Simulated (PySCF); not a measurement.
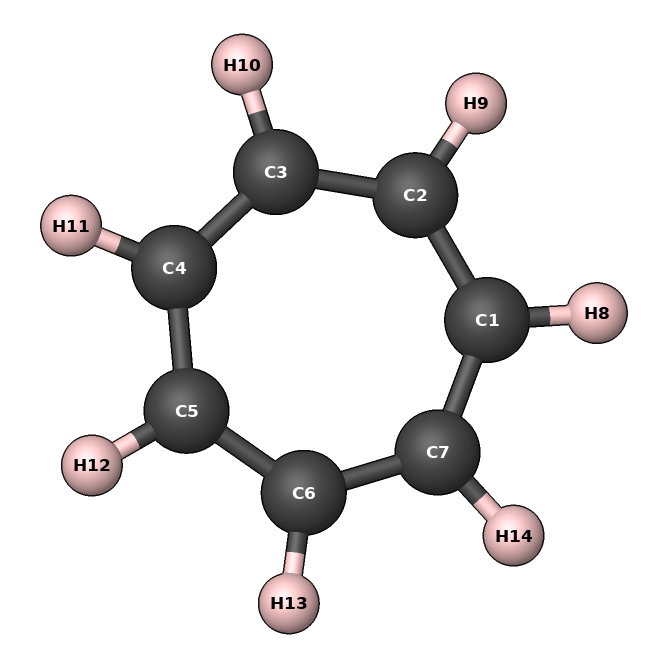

Every bond is drawn as one stick. The species has charge +1 and is a spin singlet. Computed geometry: PBE0-D3(BJ)/def2-SVP optimisation. No frequency run is at hand to confirm it as a minimum. Level of theory: PBE0/pcSseg-1 (PySCF 2.14.0).

List the Mayer bond orders of C1–C2, C1–H8 (one bond of each equivalent set).

```json
{"bond": "C1–C2", "Mayer order": "1.42", "length (Å)": "1.397"}
{"bond": "C1–H8", "Mayer order": "0.93", "length (Å)": "1.094"}
```

The PBE0/pcSseg-1 NMR shielding run behind this (14 atoms in its input) took 14 s of wall time on one thread (processor not recorded).
